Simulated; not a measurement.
# Is Re-W stack of (100) layers a stable metal?

The plan: relax Re-W stack of (100) layers, check its phonons, and, if the lattice is stable, compute its Eliashberg function and ρ(T).

Method: DFT LDA, scalar-relativistic, plane waves, PAW; PAW set soft_1.

## 1. Set-up

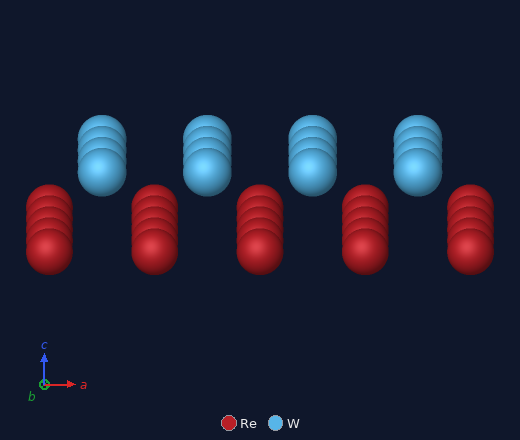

Start, viewed nearly edge on; rhenium red, tungsten blue. 4×4×1 cells are drawn. Some periodic images of atoms are drawn too.

The cell holds 2 atoms: 1 Re and 1 W. Its edges and angles: a = 2.815 Å, b = 2.815 Å, c = 12.991 Å, α = 90.0°, β = 90.0°, γ = 90.0°. Vacuum lies along c.

## 2. Rough relaxation

The start is far from rest, so a relaxation with loose thresholds does the first part.

File input.yaml:

```yaml
crystal:
  lattice:
    - [2.81524, 0.0, 0.0]
    - [0.0, 2.81524, 0.0]
    - [0.0, 0.0, 12.99068]
  atoms:
    - { symbol: Re, position: [0.0, 0.0, 0.42338061] }
    - { symbol: W, position: [0.5, 0.5, 0.57661939] }
  periodic: [true, true, false]
kpoints:
  mp_grid: { grid: [8, 8, 1] }
hamiltonian:
  xc: lda
  pseudopotentials: { kind: paw, paw: { folder: soft_1 }, xc_functional: pbe }
scf:
  occupations: { method: gaussian, width: 0.1 }
output:
  forces: true
  stress: true
  eigenvalues: true
relax:
  adjacent_minimum: "off"
  f_tol: 0.05
  max_steps: 80
  cell: { stress_2d_tol: 0.02 }
```

On the command line:

```
$ dft run input.yaml --threads 4 --pin off --max-ram 20480MiB --backend cpu --events-out ev --progress --plain --runs-dir out
```

Numbers of over 12 decimals in the logs are rounded to 6 here.

Output:

```text
Warning: crystal.periodic: the lattice vector that does not repeat stood 0.000° off the slab's normal, 12.991 Å along it as the deck builds it. The run solves the slab on a vector along the normal, 27.781 Å long, with every atom where it was (on the deck's vector they left 11.00 Å outside them, and the widest stretch free of ions among them is 1.99 Å). A fractional position that the run reports is one of the run's ce [...]
The last accepted step is kept in <dir> (removed where the run ends without a failure and the disk answers)
crystal.periodic: the lattice vector that does not repeat stood 0.000° off the slab's normal, 12.991 Å along it as the deck builds it. The run solves the slab on a vector along the normal, 27.781 Å long, with every atom where it was (on the deck's vector they left 11.00 Å outside them, and the widest stretch free of ions among them is 1.99 Å). A fractional position that the run reports is one of the run's cell, which [...]
Engine: dft, aarch64-unknown-linux-gnu
Pseudopotentials: kind: paw
Pseudopotential: Re, paw, valence charge 15, recommended cutoff 420 eV (normal), soft_1/Re.paw
Pseudopotential: W, paw, valence charge 14, recommended cutoff 420 eV (normal), soft_1/W.paw
Functional definition: SPW92
  exchange = slater_x
  correlation = pw_c
Crystal: 2 atoms, lattice volume = 220.183 Å³
Basis set: ecut = 420 eV, 4361 PW (Γ)
Bands: 19, of which v1, the nominal top of the filled ones, is band 15 counted from 1 (14 counted from 0)
Symmetry: 8 space group operations
Space group: P4mm (ITA 99), of the structure as read, at distance tolerance 6.0e-5 Å
k-points: 15 of 64
Non-local potential: Re, projectors of the file, l = 0: 3, l = 1: 2, l = 2: 2, l = 3: 1
Non-local potential: W, projectors of the file, l = 0: 3, l = 1: 2, l = 2: 2, l = 3: 1
PAW form: soft (Blöchl's): semilocal exchange-correlation on the pseudo side does not see the compensation charge
PAW frozen core: Re, regenerated for the run's functional, and the local potential with it (the file was generated under x = pbe(κ = 0.804, μ = 0.219515), c = pbe(β = 0.066725))
PAW frozen core: W, regenerated for the run's functional, and the local potential with it (the file was generated under x = pbe(κ = 0.804, μ = 0.219515), c = pbe(β = 0.066725))
PAW one-centre angular grid: Re, 590 points (default); XC on 64 Gauss nodes
PAW one-centre angular grid: W, 590 points (default); XC on 64 Gauss nodes
Initial density: superposition of atomic densities (neutral atoms: chi_scale 0, normalization atom)
Initial wavefunctions: pseudopotential atomic-orbital guess
Functional: x = slater, c = lda
SCF iter   1: F=—  HF=-20735.828340 eV  |F-HF|=—  |Δ(HF+E_count)|=         —  Δρ=2.80e-2  dr2=6.25e0  ethr=3.10e-3  ⟨swp⟩=12.2  Hψ=2428  notcnv=0
preconditioner: auto → LDOS  [metal: Δε(μ)=0.056 eV  Ē_g=4.670 eV  σ=0.100 eV  W_gap=0.30  n_scr=16 (ndim 8)  ℏωp=9.0 eV  f_vac=0.754  D(μ)=3.69/eV (n_scr^D=14)  β→1.0]
SCF iter   2: F=—  HF=-20735.328228 eV  |F-HF|=—  |Δ(HF+E_count)|=   5.00e-1  Δρ=2.79e-2  dr2=6.35e0  ethr=3.10e-3  ⟨swp⟩=4.9  Hψ=1031  notcnv=0  defer=7
SCF iter   3: F=—  HF=-20734.384916 eV  |F-HF|=—  |Δ(HF+E_count)|=   9.43e-1  Δρ=4.94e-3  dr2=1.41e-1  ethr=3.10e-3  ⟨swp⟩=4.0  Hψ=830  notcnv=0  defer=5
SCF iter   4: F=—  HF=-20734.373708 eV  |F-HF|=—  |Δ(HF+E_count)|=   1.12e-2  Δρ=1.67e-3  dr2=8.70e-3  ethr=4.87e-4  ⟨swp⟩=3.1  Hψ=610  notcnv=0  defer=5
SCF iter   5: F=—  HF=-20734.373068 eV  |F-HF|=—  |Δ(HF+E_count)|=   6.40e-4  Δρ=6.39e-4  dr2=1.20e-3  ethr=3.00e-5  ⟨swp⟩=3.6  Hψ=548  notcnv=0  defer=5
SCF iter   6: F=—  HF=-20734.373171 eV  |F-HF|=—  |Δ(HF+E_count)|=   1.04e-4  Δρ=1.92e-4  dr2=7.85e-5  ethr=4.14e-6  ⟨swp⟩=2.3  Hψ=411  notcnv=0  defer=5
SCF iter   7: F=—  HF=-20734.373187 eV  |F-HF|=—  |Δ(HF+E_count)|=   1.58e-5  Δρ=9.45e-5  dr2=7.08e-6  ethr=2.71e-7  ⟨swp⟩=3.9  Hψ=648  notcnv=0  defer=5
SCF iter   8: F=—  HF=-20734.373203 eV  |F-HF|=—  |Δ(HF+E_count)|=   1.62e-5  Δρ=1.84e-5  dr2=1.57e-6  ethr=2.44e-8  ⟨swp⟩=3.7  Hψ=607  notcnv=0  defer=5
SCF iter   9: F=-20734.373205 eV  HF=-20734.373205 eV  |F-HF|=3.09e-7  |Δ(HF+E_count)|=   1.60e-6  Δρ=4.47e-6  dr2=4.39e-8  ethr=3.45e-10  ⟨swp⟩=12.5  Hψ=2138  notcnv=0
SCF 1 converged in 9 iterations: F = -20734.373205 eV  dr2 = 4.39e-8
  greatest PAW one-centre occupation: 0.999 electrons in one spin orbital (limit 2), on the W atom at site 1 (counted from 0), in its partial waves of l = 0
relax step   1: F+E_penalty+E_count = -20734.37320520 eV  Δ(F+E_penalty+E_count) = +0.000e0 eV  max|allowed force component| = 2.793e0 eV/Å  Δτ_max = 0.0000 Å  P = -18.902 N/m  Ω = 220.183 Å³  fix = [c, alpha, beta]  reactions: c +0.000 N/m  (9 SCF iters, dr2 threshold 1.00e-7 eV, accepted)
Crystal: 2 atoms, lattice volume = 210.252 Å³
Basis set: ecut = 420 eV, 4177 PW (Γ)
Initial density: handed on by an earlier stage of this run
Initial wavefunctions: those handed on with the density
SCF iter   1: F=—  HF=-20735.425521 eV  |F-HF|=—  |Δ(HF+E_count)|=         —  Δρ=1.71e-2  dr2=1.94e0  ethr=3.10e-3  ⟨swp⟩=10.7  Hψ=2037  notcnv=0
preconditioner: auto → LDOS  [metal: Δε(μ)=0.037 eV  Ē_g=5.417 eV  σ=0.100 eV  W_gap=0.20  n_scr=16 (ndim 8)  ℏωp=9.2 eV  f_vac=0.773  D(μ)=2.68/eV (n_scr^D=12)  β→1.0]
SCF iter   2: F=—  HF=-20735.323889 eV  |F-HF|=—  |Δ(HF+E_count)|=   1.02e-1  Δρ=1.53e-2  dr2=1.62e0  ethr=3.10e-3  ⟨swp⟩=5.0  Hψ=918  notcnv=0  defer=6
SCF iter   3: F=—  HF=-20735.037101 eV  |F-HF|=—  |Δ(HF+E_count)|=   2.87e-1  Δρ=2.95e-3  dr2=1.54e-2  ethr=3.10e-3  ⟨swp⟩=3.3  Hψ=638  notcnv=0  defer=6
SCF iter   4: F=—  HF=-20735.044283 eV  |F-HF|=—  |Δ(HF+E_count)|=   7.18e-3  Δρ=1.00e-3  dr2=2.82e-3  ethr=5.30e-5  ⟨swp⟩=3.6  Hψ=667  notcnv=0  defer=6
SCF iter   5: F=—  HF=-20735.044575 eV  |F-HF|=—  |Δ(HF+E_count)|=   2.92e-4  Δρ=3.42e-4  dr2=4.42e-4  ethr=9.74e-6  ⟨swp⟩=3.2  Hψ=537  notcnv=0  defer=6
SCF iter   6: F=—  HF=-20735.044543 eV  |F-HF|=—  |Δ(HF+E_count)|=   3.22e-5  Δρ=9.23e-5  dr2=2.53e-5  ethr=1.53e-6  ⟨swp⟩=3.5  Hψ=568  notcnv=0  defer=6
SCF iter   7: F=—  HF=-20735.044543 eV  |F-HF|=—  |Δ(HF+E_count)|=   5.88e-8  Δρ=2.62e-5  dr2=5.16e-6  ethr=8.73e-8  ⟨swp⟩=3.3  Hψ=594  notcnv=0  defer=6
SCF iter   8: F=—  HF=-20735.044544 eV  |F-HF|=—  |Δ(HF+E_count)|=   1.05e-6  Δρ=8.30e-6  dr2=9.67e-7  ethr=1.78e-8  ⟨swp⟩=3.3  Hψ=510  notcnv=0  defer=6
SCF iter   9: F=—  HF=-20735.044544 eV  |F-HF|=—  |Δ(HF+E_count)|=   3.91e-8  Δρ=4.58e-6  dr2=2.31e-7  ethr=6.90e-10  ⟨swp⟩=15.2  Hψ=1886  notcnv=0
[...]
SCF iter   5: F=—  HF=-20735.069619 eV  |F-HF|=—  |Δ(HF+E_count)|=   5.88e-6  Δρ=4.75e-5  dr2=4.82e-6  ethr=7.33e-8  ⟨swp⟩=3.7  Hψ=689  notcnv=0
SCF iter   6: F=—  HF=-20735.069619 eV  |F-HF|=—  |Δ(HF+E_count)|=   7.31e-8  Δρ=1.43e-5  dr2=3.74e-7  ethr=1.66e-8  ⟨swp⟩=3.6  Hψ=557  notcnv=0
SCF iter   7: F=-20735.069619 eV  HF=-20735.069619 eV  |F-HF|=1.01e-8  |Δ(HF+E_count)|=   9.44e-8  Δρ=3.29e-6  dr2=6.15e-8  ethr=6.90e-10  ⟨swp⟩=13.1  Hψ=1842  notcnv=0
the search or the solves at the SCF's close seem to have found levels that the self-consistency loop had missed (the run counts 1). By its estimate they hold under 1e-12 electrons; where the run keeps them, the occupations were computed again with them
SCF 3 converged in 7 iterations: F = -20735.069619 eV  dr2 = 6.15e-8
relax step   3: F+E_penalty+E_count = -20735.06961935 eV  Δ(F+E_penalty+E_count) = -2.508e-2 eV  max|allowed force component| = 1.285e-1 eV/Å  Δτ_max = 0.0149 Å  P = +0.290 N/m  Ω = 213.736 Å³  energy of the carried Pulay correction = +2.588e-4 eV  fix = [c, alpha, beta]  reactions: c +0.000 N/m  (7 SCF iters, dr2 threshold 2.00e-7 eV, accepted)
[...]
relax step   4: F+E_penalty+E_count = -20735.08027543 eV  Δ(F+E_penalty+E_count) = -1.066e-2 eV  max|allowed force component| = 4.495e-1 eV/Å  Δτ_max = 0.0128 Å  P = +1.742 N/m  Ω = 214.972 Å³  energy of the carried Pulay correction = +2.086e-4 eV  fix = [c, alpha, beta]  reactions: c +0.000 N/m  (7 SCF iters, dr2 threshold 2.00e-7 eV, accepted)
[...]
relax step   5: F+E_penalty+E_count = -20735.10799903 eV  Δ(F+E_penalty+E_count) = -2.772e-2 eV  max|allowed force component| = 7.899e-1 eV/Å  Δτ_max = 0.0515 Å  P = +3.278 N/m  Ω = 220.584 Å³  energy of the carried Pulay correction = -1.584e-5 eV  fix = [c, alpha, beta]  reactions: c +0.000 N/m  (8 SCF iters, dr2 threshold 2.00e-7 eV, accepted)
[...]
relax step   6: F+E_penalty+E_count = -20735.12616729 eV  Δ(F+E_penalty+E_count) = -1.817e-2 eV  max|allowed force component| = 3.908e-2 eV/Å  Δτ_max = 0.0140 Å  P = +0.784 N/m  Ω = 222.044 Å³  energy of the carried Pulay correction = -7.331e-5 eV  fix = [c, alpha, beta]  reactions: c +0.000 N/m  (6 SCF iters, dr2 threshold 2.00e-7 eV, accepted)
[...]
relax step   7: F+E_penalty+E_count = -20735.12744820 eV  Δ(F+E_penalty+E_count) = -1.281e-3 eV  max|allowed force component| = 1.129e-2 eV/Å  Δτ_max = 0.0040 Å  P = +0.029 N/m  Ω = 223.794 Å³  energy of the carried Pulay correction = -1.417e-4 eV  fix = [c, alpha, beta]  reactions: c +0.000 N/m  (6 SCF iters, dr2 threshold 2.00e-7 eV, accepted)
[...]
relax step   8: F+E_penalty+E_count = -20735.12745128 eV  Δ(F+E_penalty+E_count) = -3.074e-6 eV  max|allowed force component| = 4.897e-4 eV/Å  Δτ_max = 0.0003 Å  P = -0.001 N/m  Ω = 223.798 Å³  energy of the carried Pulay correction = -1.419e-4 eV  fix = [c, alpha, beta]  reactions: c -0.000 N/m  (5 SCF iters, dr2 threshold 1.45e-9 eV, accepted)
Initial wavefunctions: pseudopotential atomic-orbital guess (no wavefunctions were taken with the density)
iter 1 solved again at ethr=7.42e-7 eV; its pass at ethr=3.10e-3 eV (dr2=2.15e-4 eV) is discarded
SCF iter   1: F=—  HF=-20735.127374 eV  |F-HF|=—  |Δ(HF+E_count)|=         —  Δρ=3.71e-5  dr2=1.39e-7  ethr=7.42e-7  ⟨swp⟩=5.7  Hψ=3517  notcnv=0
eigensolver tolerance schedule: the retry pair's looser diagonalisation over-reported the residual by 1548.40 of it (diagonalisation noise at 0.59 of the residual, at the tolerance the schedule requests for it); recorded, not acted on — ethr = c·dr2/N_el stays at c = 1.0e-1
preconditioner: auto → LDOS  [metal: Δε(μ)=0.069 eV  Ē_g=4.990 eV  σ=0.100 eV  W_gap=0.37  n_scr=16 (ndim 8)  ℏωp=8.9 eV  f_vac=0.774  D(μ)=2.41/eV (n_scr^D=12)  β→1.0]
SCF iter   2: F=—  HF=-20735.127638 eV  |F-HF|=—  |Δ(HF+E_count)|=   2.64e-4  Δρ=4.69e-6  dr2=3.81e-8  ethr=4.79e-10  ⟨swp⟩=5.8  Hψ=989  notcnv=0
SCF iter   3: F=—  HF=-20735.127636 eV  |F-HF|=—  |Δ(HF+E_count)|=   2.00e-6  Δρ=1.68e-6  dr2=1.74e-8  ethr=1.31e-10  ⟨swp⟩=3.3  Hψ=611  notcnv=0
SCF iter   4: F=—  HF=-20735.127636 eV  |F-HF|=—  |Δ(HF+E_count)|=   3.10e-8  Δρ=1.09e-6  dr2=1.80e-9  ethr=5.99e-11  ⟨swp⟩=3.4  Hψ=565  notcnv=0
SCF iter   5: F=—  HF=-20735.127638 eV  |F-HF|=—  |Δ(HF+E_count)|=   2.04e-6  Δρ=2.07e-7  dr2=4.04e-10  ethr=6.21e-12  ⟨swp⟩=3.7  Hψ=583  notcnv=0
SCF iter   6: F=—  HF=-20735.127638 eV  |F-HF|=—  |Δ(HF+E_count)|=   2.98e-9  Δρ=7.57e-8  dr2=1.95e-11  ethr=1.39e-12  ⟨swp⟩=3.3  Hψ=500  notcnv=0
SCF iter   7: F=-20735.127638 eV  HF=-20735.127638 eV  |F-HF|=5.46e-11  |Δ(HF+E_count)|=   3.43e-9  Δρ=2.04e-8  dr2=1.43e-12  ethr=1.00e-12  ⟨swp⟩=13.0  Hψ=2362  notcnv=0
SCF 9 converged in 7 iterations: F = -20735.127638 eV  dr2 = 1.43e-12
relax step   9: F+E_penalty+E_count = -20735.12763770 eV  Δ(F+E_penalty+E_count) = -1.864e-4 eV  max|allowed force component| = 3.586e-4 eV/Å  Δτ_max = 0.0000 Å  P = +0.005 N/m  Ω = 223.798 Å³  fix = [c, alpha, beta]  reactions: c +0.000 N/m  stress off target by 5.34e-3 N/m on what of the cell is left free  SCF on the basis re-selected at this cell (its energy is not comparable with the rows above)  (7 SCF iters)
basis re-selected at this cell: Δ(F+E_penalty+E_count) = -1.864e-4 eV, ΔP = +0.006 N/m vs the last step (what re-selecting the basis moved, of the pressure what is left beyond the Pulay correction that the steps carried, after the strain that the cell walked since its last selection, with what the two solves' SCF thresholds leave and, on support functions, any second-order correction that the steps lacked; it is no m [...]
SCF converged after 7 iterations
Free energy (F): -20735.127638 eV
Harris-Foulkes:  -20735.127638 eV  (|F-HF|=5.46e-11)
Internal energy: -20735.115563 eV  (E = F + TS)
E sigma→0 (E₀):  -20735.121601 eV
Entropy (-TS):   -0.012074 eV (-6.037 meV/atom)
Fermi energy:    -4.468945 eV
--- Per-component energies (eV) ---
  E_band       = -949.370648
  E_kinetic    = 948.586310
  E_local      = -57457.770410  (includes V_loc(G=0)·N_el)
  E_nonlocal   = 70.946229
  E_hartree    = 28167.109820
  E_xc         = -617.556774
  E_vxc        = -518.858932  (∫ρ·V_xc dr)
  E_paw        = -16772.650015  (= ΣΔE_a)
  E_vpaw       = -326.493876  (= ΣTr[D̂ρ^β])
  E_aug_tail   = 0.000204  (compensation charges beyond the density's cutoff)
  E_ewald      = 24925.616654
  E_core_change = 0.602419  (= ΣΔE_core)
  E_smearing   = -0.012074  (= −TS)
  E_closure    = 0.000000  (closes the sum)
  Σ components = -20735.127638   (vs F -20735.127638, Δ=0.00e0)
--- Forces (eV/Å), atoms counted from 1 ---
  atom   1  Re     0.00000000     0.00000000    -0.00032672
  atom   2  W      0.00000000     0.00000000     0.00039041
  max |Σ_I F_I| component: 6.37e-5 eV/Å
--- 2D stress c σ (N/m, compression-positive) ---
        0.005343       0.000000       0.000000
        0.000000       0.005343       0.000000
        0.000000       0.000000       0.000000
  P = ½ c Tr σ = 0.0053 N/m
--- Band table (eV; the first three rows and the last of 15) ---
  k-point 0: bands = [... 11 lower, -5.8858, -5.4729, -5.1324, -5.1324, -4.4923, -3.6037, -1.1182, -1.1182]
  k-point 1: bands = [... 11 lower, -6.2366, -5.5145, -5.2181, -4.5500, -4.4022, -4.2812, -1.7754, -0.5699]
  k-point 2: bands = [... 11 lower, -6.3958, -5.9760, -5.5212, -5.3169, -3.5896, -3.4941, -2.6255, -0.5487]
  k-point 14: bands = [... 11 lower, -8.2923, -3.7003, -3.7003, -2.2843, -1.5357, -0.3560, 0.2844, 0.2844]
--- Relaxed structure (8 steps of the walk, 8 accepted, 1 SCFs on fresh bases) ---
  F+E_penalty+E_count = -20735.12763770 eV   max|allowed force component| = 3.586e-4 eV/Å   (the final SCF, on the basis selected at the relaxed cell)
  cell:  # Å, volume = 223.7984 Å³
    - [2.838257, 0, 0]
    - [0, 2.838257, 0.0]
    - [0, 0.0, 27.781352]
  atoms:
    - { symbol: Re, position: [0, 0, 0.206410] }
    - { symbol: W, position: [0.5, 0.5, 0.261195] }
```

Wall time 17 s (4 threads of Arm Neoverse V1, shared host); peak memory 0.47 GiB; 63 s of CPU time.

Step by step:

```tsv
step	energy less that of the first step (eV)	largest force component (eV/Å)	volume (Å³)
1	0.0000	2.7935	220.18
2	-0.6713	0.4468	210.25
3	-0.6964	0.1285	213.74
4	-0.7071	0.4495	214.97
5	-0.7348	0.7899	220.58
6	-0.7530	0.0391	222.04
7	-0.7542	0.0113	223.79
8	-0.7542	0.0005	223.80
9*	-0.7544	0.0004	223.80
```

Relaxation steps marked * repeat the geometry before them on a plane-wave basis chosen anew for their cell, so energy and pressure can jump there.

The run keeps the 8 symmetry operations that it works with, so distortions that break them were not tested.

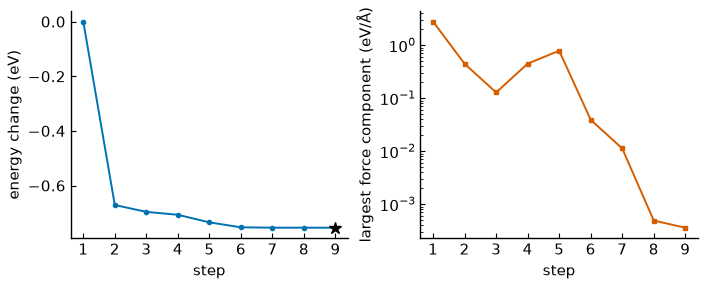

Energy and largest force along the relaxation. Stars mark steps on a basis chosen anew.

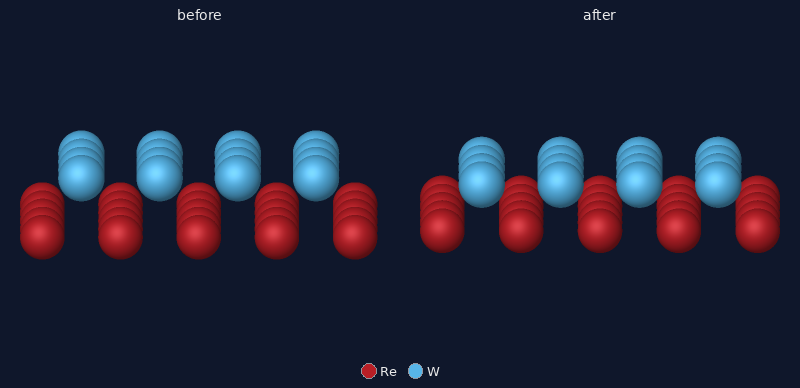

The structure before and after the relaxation, drawn at the same scale.

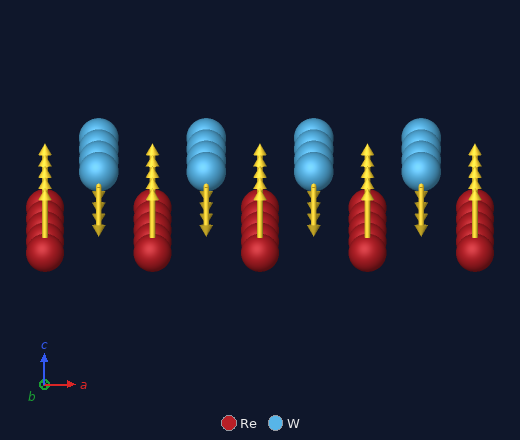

Displacements in the relaxation, exaggerated, measured against the changing cell; the longest in the cell stands for 0.23 Å. 4×4×1 cells are drawn. Some periodic images of atoms are drawn too.

```tsv
cell as run	before	after	change
a (Å)	2.815	2.838	+0.8 %
b (Å)	2.815	2.838	+0.8 %
```

The atoms that moved most (Å, along periodic axes as changes of fractional coordinates times the final cell, across vacuum about the mean position):

```tsv
atom	dx	dy	dz	length
Re1	0.000	0.000	0.234	0.234
W2	0.000	0.000	-0.234	0.234
```

Final coordinates:

```xyz
2
Lattice="2.8383 0.0000 0.0000 0.0000 2.8383 0.0000 0.0000 0.0000 27.7814" Properties=species:S:1:pos:R:3
Re    0.0000    0.0000    5.7343
W     1.4191    1.4191    7.2563
```

Numbers from this step:

```
metallic on mesh  : yes
gap on the k-mesh : 0 eV
```

The relaxation ends with a largest force component of 3.6e-4 eV/Å.

[end of part 1 of 3]

[Logs are printed without paths, hosts, clocks, repeated set-up lines and the standing remarks that a program may print on its own settings, such as how far it seeks lower states.]

[Hosts, paths, dates, database ids (printed as entryN), source tags and the programs' standing remarks are cut or masked in the printed files.]
